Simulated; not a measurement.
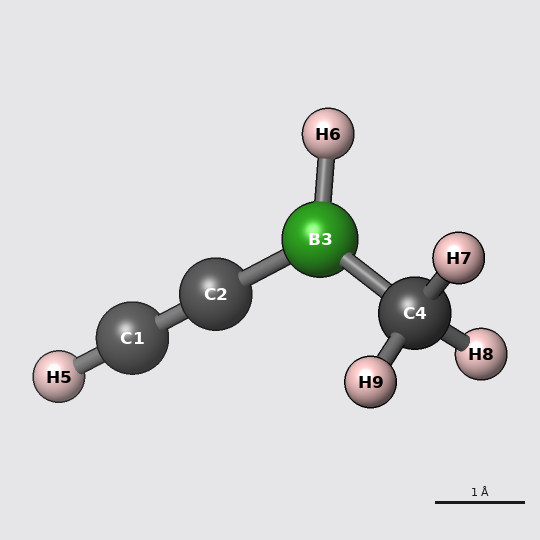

Source: calculation with the program.

Orthographic view with a scale bar. Geometry: moved along internal coordinates away from the minimum.

Write Cartesian coordinates in Å in the frame of the picture: x to the right, y up, z towards the viewer, origin at the mean of the atomic positions.

```xyz
9
C3H5B
C   -2.00  -0.45  -1.26
C   -1.06   0.05  -0.70
B    0.13   0.68   0.01
C    1.20  -0.16   0.76
H   -2.84  -0.88  -1.76
H    0.22   1.87  -0.02
H    1.70   0.46   1.51
H    1.95  -0.63   0.12
H    0.70  -0.94   1.34
```

The run behind this (9 atoms in its input) needed 1.1 s of wall time on 4 threads (processor not recorded). The program was a development build.
